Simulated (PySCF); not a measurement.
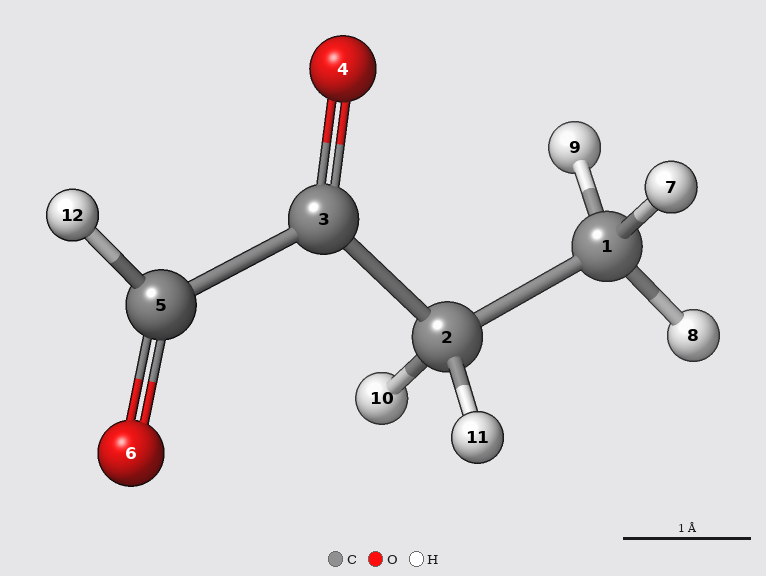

The atoms are numbered. Geometry: an end point of a reaction path computed with GFN2-xTB.

### How are the neighbours of atom 5 arranged?

C5 has 3 neighbours (C3 at 1.53, O6 at 1.20, H12 at 1.11 Å); the arrangement is trigonal planar.

### How are the neighbours of atom 3 arranged?

C3 has 3 neighbours (C2 at 1.50, O4 at 1.21, C5 at 1.53 Å); the arrangement is trigonal planar.

### How are the neighbours of atom 1 arranged?

C1 has 4 neighbours (C2 at 1.52, H7 at 1.09, H8 at 1.09, H9 at 1.09 Å); the arrangement is tetrahedral.

### How are the neighbours of atom 2 arranged?

C2 has 4 neighbours (C1 at 1.52, C3 at 1.50, H10 at 1.09, H11 at 1.09 Å); the arrangement is tetrahedral.

### What is the dihedral angle C2–C3–C5–O6?

0° in size, that is syn (eclipsed).

Time and hardware: the PBE0/pcSseg-1 NMR shielding run behind this (12 atoms in its input) needed 14 s of wall time on one thread of Intel Xeon Platinum 8375C, with a peak memory of 0.61 GiB. The host was shared with other jobs.
